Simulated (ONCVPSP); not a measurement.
Pseudopotential generation, with input and output: Bk

Berkelium (Bk, Z = 97), core [Xe] 4f14 5d10, reference valence 5f9 6s2 6p6 7s1 7p1, valence charge 19. Computed at this level: ONCV potential, PBEsol, scalar-relativistic, made with ONCVPSP 4.0.1.

### Key numbers

- outcome: generated, with a ghost state
- cutoffs needed: 128 Ha and 217 Ha (the cutoffs at which the residual kinetic energy of the hardest occupied pseudo-wave falls to 1 and 0.1 mHa per electron)
- ghost test: GHOST(-) flagged for s at -324.7 eV, p at -73.0 eV; no localised positive-energy state flagged (flags above 300 eV left out)
- largest excitation error: -13 meV (all-electron minus pseudo) for 5f9 6s2 6p6 7s0 7p0, out of 4 test configurations
- rms error of d²Exc/dni dnj: 4.34 mHa without and 2.18 mHa with the model core
- range over which the phases arctan(r R′/R) at the test radius agree within 0.05 rad (a looser test near the poles than one of phase shifts): s: up to about 1.8 Ha; d: up to about 3.9 Ha; f: over the whole range computed; p: not judged, the stored energies step over a narrow level
- hardware: 1 CPU thread, shared host
- wall time: 11 s

### Remarks

The potential has a bound ghost state, so it can't be used as it stands. Warnings of the program, in the generation or the tests: wellstate: localized bound state found for n= 6 l= 2.

### Input
```
# ATOM AND REFERENCE CONFIGURATION
# atsym  z   nc   nv     iexc    psfile
  Bk 97.00   13    5  -116133      upf
#
#   n    l    f
    1    0    2.00
    2    0    2.00
    2    1    6.00
    3    0    2.00
    3    1    6.00
    3    2   10.00
    4    0    2.00
    4    1    6.00
    4    2   10.00
    4    3   14.00
    5    0    2.00
    5    1    6.00
    5    2   10.00
    5    3    9.00
    6    0    2.00
    6    1    6.00
    7    0    1.00
    7    1    1.00
#
# PSEUDOPOTENTIAL AND OPTIMIZATION
# lmax
    3
#
#   l,   rc,      ep,       ncon, nbas, qcut
    0    2.50    0.00    3    7    3.90
    1    3.15    0.00    4    8    3.50
    2    3.30    0.37    3    6    3.40
    3    1.10    0.00    4    8   10.60
#
# LOCAL POTENTIAL
# lloc, lpopt,  rc(5),   dvloc0
    4    5    0.95    0.00
#
# VANDERBILT-KLEINMAN-BYLANDER PROJECTORs
# l, nproj, debl
    0    2    3.30
    1    2    1.20
    2    3    1.70
    3    2    1.00
#
# MODEL CORE CHARGE
# icmod, fcfact, rcfact
    3    5.75    1.05
#
# LOG DERIVATIVE ANALYSIS
# epsh1, epsh2, depsh
   -4.00    5.00    0.02
#
# OUTPUT GRID
# rlmax, drl
    6.00    0.01
#
# TEST CONFIGURATIONS
# ncnf
    4
# nvcnf
#   n    l    f
    5
    5    3    9.00
    6    0    2.00
    6    1    6.00
    7    0    2.00
    7    1    0.00
#
    5
    5    3    9.00
    6    0    2.00
    6    1    6.00
    7    0    1.00
    7    1    0.00
#
    5
    5    3    9.00
    6    0    2.00
    6    1    6.00
    7    0    0.00
    7    1    0.00
#
    6
    5    3    9.00
    6    0    2.00
    6    1    6.00
    7    0    0.00
    7    1    0.00
    6    2    1.00
#
```

Launched with:
```bash
oncvpsp.x < Bk.dat > Bk.out
```

### Log (extracts)
```
ONCVPSP  (Optimized Norm-Conservinng Vanderbilt PSeudopotential)
scalar-relativistic version 4.0.1

#   n    l    f        energy (Ha)
    1    0    2.00    -4.8631099E+03
    2    0    2.00    -9.2819419E+02
    2    1    6.00    -7.5475022E+02
    3    0    2.00    -2.3830037E+02
    3    1    6.00    -1.9080705E+02
    3    2   10.00    -1.5321033E+02
    4    0    2.00    -6.2578590E+01
    4    1    6.00    -4.7116488E+01
    4    2   10.00    -3.2814082E+01
    4    3   14.00    -1.8071980E+01
    5    0    2.00    -1.4237793E+01
    5    1    6.00    -9.3337890E+00
    5    2   10.00    -4.5225017E+00
    5    3    9.00    -1.9655329E-01
    6    0    2.00    -2.0699481E+00
    6    1    6.00    -9.3945257E-01
    7    0    1.00    -1.8439872E-01
    7    1    1.00    -6.1126034E-02

Reference configufation results
  iterations    34
  all-electron total energy (Ha)   -3.20697548D+04

Begin loop to  construct optimized pseudo wave functions
and semi-local pseudopoentials for all angular momenta

Calculating optimized projector #   1

 for l=   0

    Fraction of norm inside rc  0.987754
    Optimizing pswf for qcut=   3.89 a_B^-1,  ecut=   7.58 Ha
    Residual kinetic energy error=  6.25D-06 Ha

    Energy error per electron        Cutoff
         Ha          eV             Ha
         0.01000     0.27211        3.17
         0.00100     0.02721        4.17
         0.00010     0.00272        5.06
         0.00001     0.00027        5.99

Calculating optimized projector #   2

 for l=   0

    Fraction of norm inside rc  0.133445
    Optimizing pswf for qcut=   3.89 a_B^-1,  ecut=   7.58 Ha
    Residual kinetic energy error=  7.20D-05 Ha

    Energy error per electron        Cutoff
         Ha          eV             Ha
         0.01000     0.27211        2.43
         0.00100     0.02721        3.73
         0.00010     0.00272        7.17
         0.00001     0.00027       27.13

Calculating optimized projector #   1

 for l=   1

    Fraction of norm inside rc  0.981570
    Optimizing pswf for qcut=   3.51 a_B^-1,  ecut=   6.15 Ha
    Residual kinetic energy error=  9.29D-05 Ha

    Energy error per electron        Cutoff
         Ha          eV             Ha
         0.01000     0.27211        4.02
         0.00100     0.02721        5.12
         0.00010     0.00272        6.11
         0.00001     0.00027       18.33

Calculating optimized projector #   2

 for l=   1

    Fraction of norm inside rc  0.063824
    Optimizing pswf for qcut=   3.51 a_B^-1,  ecut=   6.15 Ha
    Residual kinetic energy error=  1.49D-05 Ha

    Energy error per electron        Cutoff
         Ha          eV             Ha
         0.01000     0.27211        2.74
         0.00100     0.02721        4.23
         0.00010     0.00272        5.29
         0.00001     0.00027        6.67

WARNING wellstate: localized bound state found for n= 6 l= 2
WARNING this state with energy -0.07894376
WARNING will be used for the first projector

   Wellstate for l =  2  n =  9
     eigenvalue =   1.6211
     asymptotic potential =   2.1211
     half-point radius =  6.5308

   Wellstate for l =  2  n = 10
     eigenvalue =   3.3211
     asymptotic potential =   3.8211
     half-point radius =  5.6528

Calculating optimized projector #   1

 for l=   2

    Fraction of norm inside rc  0.559550
    Optimizing pswf for qcut=   3.40 a_B^-1,  ecut=   5.78 Ha
    Residual kinetic energy error=  5.42D-05 Ha

    Energy error per electron        Cutoff
         Ha          eV             Ha
         0.01000     0.27211        3.36
         0.00100     0.02721        4.61
         0.00010     0.00272        5.64
         0.00001     0.00027       11.60

Calculating optimized projector #   2

 for l=   2

    Fraction of norm inside rc  0.205159
    Optimizing pswf for qcut=   3.40 a_B^-1,  ecut=   5.78 Ha
    Residual kinetic energy error=  2.08D-03 Ha

    Energy error per electron        Cutoff
         Ha          eV             Ha
         0.01000     0.27211        4.76
         0.00100     0.02721        6.65
         0.00010     0.00272       15.19
         0.00001     0.00027       21.61

Calculating optimized projector #   3

 for l=   2

    Fraction of norm inside rc  0.164312
    Optimizing pswf for qcut=   3.40 a_B^-1,  ecut=   5.78 Ha
    Residual kinetic energy error=  2.03D-02 Ha

    Energy error per electron        Cutoff
         Ha          eV             Ha
         0.01000     0.27211        5.96
         0.00100     0.02721        7.37
         0.00010     0.00272       15.37
         0.00001     0.00027       23.65

   Wellstate for l =  3  n =  6
     eigenvalue =   0.8034
     asymptotic potential =   1.3034
     half-point radius =  4.2091

Calculating optimized projector #   1

 for l=   3

    Fraction of norm inside rc  0.496663
    Optimizing pswf for qcut=  10.62 a_B^-1,  ecut=  56.36 Ha
    Residual kinetic energy error=  4.73D-03 Ha

    Energy error per electron        Cutoff
         Ha          eV             Ha
         0.01000     0.27211       52.31
         0.00100     0.02721      127.65
         0.00010     0.00272      217.39
         0.00001     0.00027      279.54

Calculating optimized projector #   2

 for l=   3

    Fraction of norm inside rc  0.060617
    Optimizing pswf for qcut=  10.62 a_B^-1,  ecut=  56.36 Ha
    Residual kinetic energy error=  8.50D-04 Ha

    Energy error per electron        Cutoff
         Ha          eV             Ha
         0.01000     0.27211       43.96
         0.00100     0.02721       55.56
         0.00010     0.00272       91.56
         0.00001     0.00027      259.69

Construct Vanderbilt / Kleinmman-Bylander projectors

B matrix Hermiticity error, ll=   0
   1   2    2.0788E-04

  Orthonormal projector coefficients  2.0572E+01  1.3956E+00

B matrix Hermiticity error, ll=   1
   1   2    4.4738E-05

  Orthonormal projector coefficients  1.6899E+01  1.8735E+00

B matrix Hermiticity error, ll=   2
   1   2    6.5839E-05
   1   3   -1.1823E-04
   2   3    1.0109E-04

  Orthonormal projector coefficients  1.0034E+03  2.9500E+00 -4.2541E-01

B matrix Hermiticity error, ll=   3
   1   2    1.7362E-04

  Orthonormal projector coefficients -3.6956E+01  1.7547E+01

Model core correction analysis
  based on d2Exc/dn_idn_j

d2excae - all-electron derivatives

   -1.470062D-02   -1.454627D-02   -1.115072D-02   -2.435347D-03
   -6.922098D-04
   -1.454612D-02   -2.085394D-02   -1.654816D-02   -1.348181D-03
   -5.647698D-04
   -1.115053D-02   -1.654811D-02   -1.898653D-02   -3.888428D-03
   -7.604368D-04
   -2.434582D-03   -1.347829D-03   -3.886952D-03   -2.893823D-02
   -1.788612D-02
   -6.920359D-04   -5.647588D-04   -7.603098D-04   -1.787313D-02
   -2.699208D-02

d2excps - pseudofunction derivatives with no core correction

   -2.643296D-02   -2.416990D-02   -1.551189D-02   -3.014421D-03
   -9.403949D-04
   -2.416920D-02   -3.115530D-02   -1.633008D-02   -2.494530D-03
   -6.281907D-04
   -1.551185D-02   -1.633015D-02   -1.933323D-02   -4.002576D-03
   -7.794503D-04
   -3.013714D-03   -2.494608D-03   -4.001118D-03   -2.897547D-02
   -1.787813D-02
   -9.402314D-04   -6.281890D-04   -7.793222D-04   -1.786507D-02
   -2.698997D-02

rms 2nd derivative error    4.339122E-03

rmatch, rhocmatch    1.0099   12.1182

Teter function model core charge with specified parameters

d2excps - pseudofunction derivatives with core correction

   -2.115772D-02   -1.970797D-02   -1.428466D-02   -2.657058D-03
   -8.632318D-04
   -1.970799D-02   -2.024805D-02   -1.511979D-02   -1.458518D-03
   -5.481122D-04
   -1.428454D-02   -1.511966D-02   -1.908886D-02   -3.897939D-03
   -7.616442D-04
   -2.656332D-03   -1.458176D-03   -3.896482D-03   -2.887590D-02
   -1.787131D-02
   -8.630632D-04   -5.480966D-04   -7.615163D-04   -1.785826D-02
   -2.698878D-02

rms 2nd derivative error    2.184219E-03

Pseudoatom total energy -111.930946

Diagnostic tests using Vanderbilt-Kleinman-Bylander pseudopotentials
  1 or more projectors used as specified by nproj input data

   l    rcore       rmatch      e in        delta e   norm test  slope test

   0   2.5071370   2.5832591  -2.0699481   0.0000061   1.0002205   1.0002068
   0   2.5071370   2.5832591  -0.1843987   0.0000103   1.0000646   0.9999210

   1   3.1659155   3.2620395  -0.9394526   0.0000026   1.0000485   1.0000454
   1   3.1659155   3.2620395  -0.0611260   0.0000004   1.0000155   1.0000104

   2   3.3013014   3.4015361  -0.0789438  -0.0000099   0.9999933   0.9998308
   2   3.3013014   3.4015361   1.6210562  -0.0000359   1.0001563   1.0001563
   2   3.3013014   3.4015361   3.3210562   0.0000935   1.0000865   1.0000865

   3   1.1047263   1.1382682  -0.1965533   0.0000423   1.0002518   1.0001142
   3   1.1047263   1.1382682   0.8034467  -0.0000405   1.0005276   1.0005276

 Testing for bound ghosts
   n   l    E NL Schr. Eq   E Basis Diag.   E Cutoff

       0                      -11.932566     30.53  WARNING - GHOST(-)
   1   0       -2.069942       -2.069844     30.53
   2   0       -0.184388       -0.175017     30.53

       1                       -2.681535     30.49  WARNING - GHOST(-)
   2   1       -0.939450       -0.939438     30.49
   3   1       -0.061126       -0.046883     30.49

   3   2       -0.078954       -0.077615     23.65

   4   3       -0.196511       -0.178821    317.93

 Testing for highly-localized positive-energy ghosts
       l    <radius>/rc     E Basis Diag.   E Cutoff

       2        0.261745      997.739425     23.65  WARNING - GHOST(+)

Test configuration 0

   n   l     f        eae           eps        diff
   1   0  2.0000-4863.10986156
   2   0  2.0000 -928.19418742
   2   1  6.0000 -754.75021870
   3   0  2.0000 -238.30037196
   3   1  6.0000 -190.80704814
   3   2 10.0000 -153.21033411
   4   0  2.0000  -62.57859021
   4   1  6.0000  -47.11648812
   4   2 10.0000  -32.81408219
   4   3 14.0000  -18.07198024
   5   0  2.0000  -14.23779258
   5   1  6.0000   -9.33378900
   5   2 10.0000   -4.52250166
   5   3  9.0000   -0.19655329   -0.19651102    4.23D-05
   6   0  2.0000   -2.06994810   -2.06994201    6.09D-06
   6   1  6.0000   -0.93945257   -0.93944993    2.64D-06
   7   0  1.0000   -0.18439872   -0.18438843    1.03D-05
   7   1  1.0000   -0.06112603   -0.06112559    4.45D-07

    Total energies and differences
      AE_ref= -3.20697548D+04  AE_tst= -3.20697548D+04  dif=  0.00D+00
      PS_ref= -1.11930946D+02  PS_tst= -1.11930946D+02  dif= -4.58D-12
      PSP excitation error=  4.58D-12

Test configuration 1

   n   l     f        eae           eps        diff
   1   0  2.0000-4863.04593273
   2   0  2.0000 -928.13087571
   2   1  6.0000 -754.68691061
   3   0  2.0000 -238.23758362
   3   1  6.0000 -190.74426359
   3   2 10.0000 -153.14753099
   4   0  2.0000  -62.51564918
   4   1  6.0000  -47.05352846
   4   2 10.0000  -32.75112532
   4   3 14.0000  -18.00908729
   5   0  2.0000  -14.17470421
   5   1  6.0000   -9.27054267
   5   2 10.0000   -4.45893868
   5   3  9.0000   -0.13239680   -0.13214498    2.52D-04
   6   0  2.0000   -2.00410283   -2.00425300   -1.50D-04
   6   1  6.0000   -0.87402846   -0.87444090   -4.12D-04
   7   0  2.0000   -0.14585076   -0.14583467    1.61D-05

    Total energies and differences
      AE_ref= -3.20697548D+04  AE_tst= -3.20698735D+04  dif= -1.19D-01
      PS_ref= -1.11930946D+02  PS_tst= -1.12049690D+02  dif= -1.19D-01
      PSP excitation error=  6.71D-05

Test configuration 2

   n   l     f        eae           eps        diff
   1   0  2.0000-4863.28594685
   2   0  2.0000 -928.36991414
   2   1  6.0000 -754.92597204
   3   0  2.0000 -238.47575272
   3   1  6.0000 -190.98242866
   3   2 10.0000 -153.38572289
   4   0  2.0000  -62.75395803
   4   1  6.0000  -47.29185986
   4   2 10.0000  -32.98944944
   4   3 14.0000  -18.24731779
   5   0  2.0000  -14.41312636
   5   1  6.0000   -9.50918039
   5   2 10.0000   -4.69800335
   5   3  9.0000   -0.37219508   -0.37218838    6.70D-06
   6   0  2.0000   -2.24589197   -2.24570671    1.85D-04
   6   1  6.0000   -1.11556617   -1.11565882   -9.26D-05
   7   0  1.0000   -0.33964511   -0.33960927    3.58D-05

    Total energies and differences
      AE_ref= -3.20697548D+04  AE_tst= -3.20696328D+04  dif=  1.22D-01
      PS_ref= -1.11930946D+02  PS_tst= -1.11808860D+02  dif=  1.22D-01
      PSP excitation error= -8.95D-05

Test configuration 3

   n   l     f        eae           eps        diff
   1   0  2.0000-4863.56305413
   2   0  2.0000 -928.64550318
   2   1  6.0000 -755.20158808
   3   0  2.0000 -238.75003194
   3   1  6.0000 -191.25669980
   3   2 10.0000 -153.66003479
   4   0  2.0000  -63.02842844
   4   1  6.0000  -47.56635769
   4   2 10.0000  -33.26393276
   4   3 14.0000  -18.52166222
   5   0  2.0000  -14.68768536
   5   1  6.0000   -9.78402033
   5   2 10.0000   -4.97339426
   5   3  9.0000   -0.64782647   -0.64853636   -7.10D-04
   6   0  2.0000   -2.52446345   -2.52432693    1.37D-04
   6   1  6.0000   -1.39204356   -1.39177323    2.70D-04

    Total energies and differences
      AE_ref= -3.20697548D+04  AE_tst= -3.20691883D+04  dif=  5.67D-01
      PS_ref= -1.11930946D+02  PS_tst= -1.11363982D+02  dif=  5.67D-01
      PSP excitation error= -4.60D-04

Test configuration 4

   n   l     f        eae           eps        diff
   1   0  2.0000-4863.25149323
   2   0  2.0000 -928.33385186
   2   1  6.0000 -754.88989064
   3   0  2.0000 -238.44045864
   3   1  6.0000 -190.94714613
   3   2 10.0000 -153.35025804
   4   0  2.0000  -62.71865802
   4   1  6.0000  -47.25651570
   4   2 10.0000  -32.95405263
   4   3 14.0000  -18.21201432
   5   0  2.0000  -14.37735319
   5   1  6.0000   -9.47307509
   5   2 10.0000   -4.66106467
   5   3  9.0000   -0.33453169   -0.33685217   -2.32D-03
   6   0  2.0000   -2.20593304   -2.21001769   -4.08D-03
   6   1  6.0000   -1.07842881   -1.07897650   -5.48D-04
   6   2  1.0000   -0.21684798   -0.21677056    7.74D-05

    Total energies and differences
      AE_ref= -3.20697548D+04  AE_tst= -3.20695322D+04  dif=  2.23D-01
      PS_ref= -1.11930946D+02  PS_tst= -1.11708049D+02  dif=  2.23D-01
      PSP excitation error= -3.04D-04
```

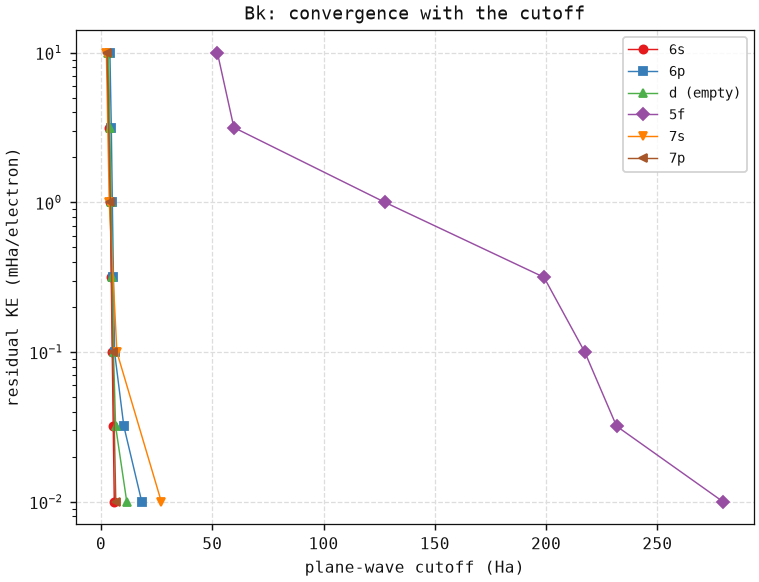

Fig. 1: Residual kinetic energy of the pseudo-waves (the first of each channel, and further valence shells) beyond the plane-wave cutoff, as the generator prints it.

- Cutoffs for 1 mHa per electron: 5f: 128 Ha; 6p: 5.1 Ha; d (empty): 4.6 Ha; 7p: 4.2 Ha; 6s: 4.2 Ha; 7s: 3.7 Ha.
- Cutoffs for the occupied states: 128 Ha for 1 mHa and 217 Ha for 0.1 mHa per electron. The first is set by 5f.
- Hardest wave at 1 mHa per electron: 5f, with rc = 1.10 bohr and qcut = 10.6 1/bohr. The optimisation minimises, but can't always remove, the kinetic energy above qcut²/2 = 56.2 Ha, and a larger rc would as a rule soften the wave at some cost in transferability. The potential isn't sound: its ghost test gives GHOST(-) flagged for s at -324.7 eV, p at -73.0 eV; no localised positive-energy state flagged (flags above 300 eV left out).

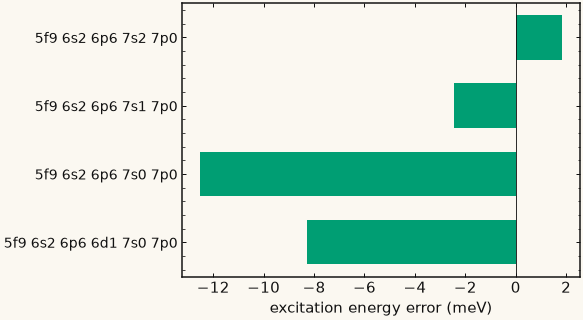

Fig. 2: Errors, all-electron minus pseudo, of the energies of valence configurations relative to the unpolarised reference 5f9 6s2 6p6 7s1 7p1.

- Worst configuration: 5f9 6s2 6p6 7s0 7p0 (charge +2): the error is -13 meV on an all-electron energy of +15.42 eV relative to the reference, or 0.081 %.
- Configurations within 10 meV and within 50 meV: 3 and 4 of 4.
- Errors in meV: 5f9 6s2 6p6 7s2 7p0: +1.8; 5f9 6s2 6p6 7s1 7p0: -2.4; 5f9 6s2 6p6 7s0 7p0: -13; 5f9 6s2 6p6 6d1 7s0 7p0: -8.3.

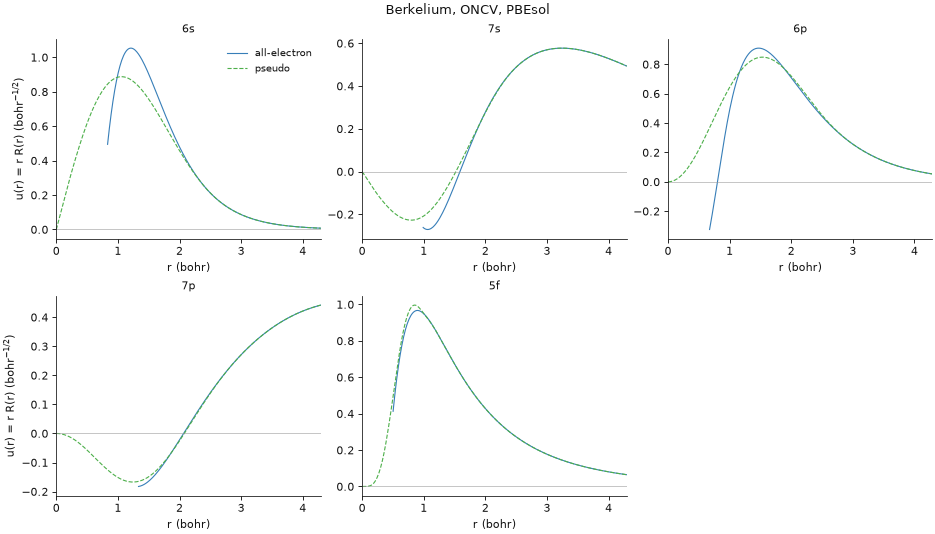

Fig. 3: Pseudo-waves (dashed) against the all-electron radial functions (solid). The innermost oscillations of some all-electron curves aren't drawn. Reference configuration 5f9 6s2 6p6 7s1 7p1.

- Matching radii: 6s at 2.50 bohr; 7s at 2.50 bohr; 6p at 3.15 bohr; 7p at 3.15 bohr; 5f at 1.10 bohr. The curves merge smoothly, so the plot gives these only roughly.
- Nodes of the pseudo-waves: 6s has no node; 7s has a node at about 1.5 bohr; 6p has no node; 7p has a node at about 2.1 bohr; 5f has no node. A node in 7s and 7p is expected, since a lower shell of the same l is also in the valence and the two must stay orthogonal.
